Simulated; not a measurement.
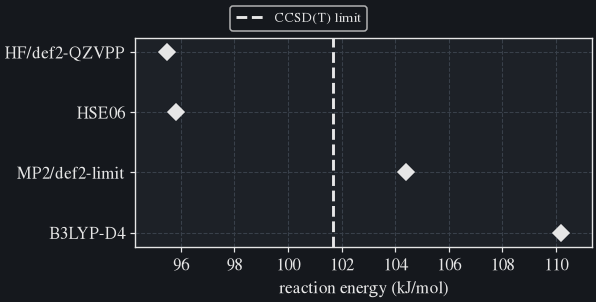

Electronic reaction energy of C₂H₆OSn (C[O][Sn][CH3]) [singlet] + CH₄ (C) → C₂H₆Sn ([CH3][Sn][CH3]) [singlet] + CH₄O (CO) (SMILES in brackets) at several levels (functionals in def2-TZVPP unless a basis is named), isolated molecules at PBE0-D4 triple-zeta geometries, minima by their frequencies, no zero-point or thermal terms. The line is frozen-core CCSD(T) at the basis limit (MP2 extrapolated from triple and quadruple zeta, plus CCSD(T) less MP2 in a smaller set). No dispersion term is added to HSE06. Core potentials past Kr.

Question: What do zero-point energy and temperature add?

Answer: Zero-point change 0.2 kJ/mol; at 298.15 K and 1 bar the CCSD(T) limit plus thermal terms gives an enthalpy of reaction of 101.3 and a free energy of 90.5 kJ/mol (harmonic PBE0-D4 modes, ideal gas).

Question: Give the values.

Answer:
```
         level  kJ/mol  less CCSD(T) limit
 HF/def2-QZVPP    95.5                −6.2
         HSE06    95.8                −5.9
MP2/def2-limit   104.4                 2.7
      B3LYP-D4   110.2                 8.5
 CCSD(T) limit   101.7                 0.0
```

Caveats: outer-core shells are correlated without core-valence functions, which makes the correlated values less sure; spin-orbit coupling is left out, and with Sn it can shift these values; one conformer of each flexible molecule.
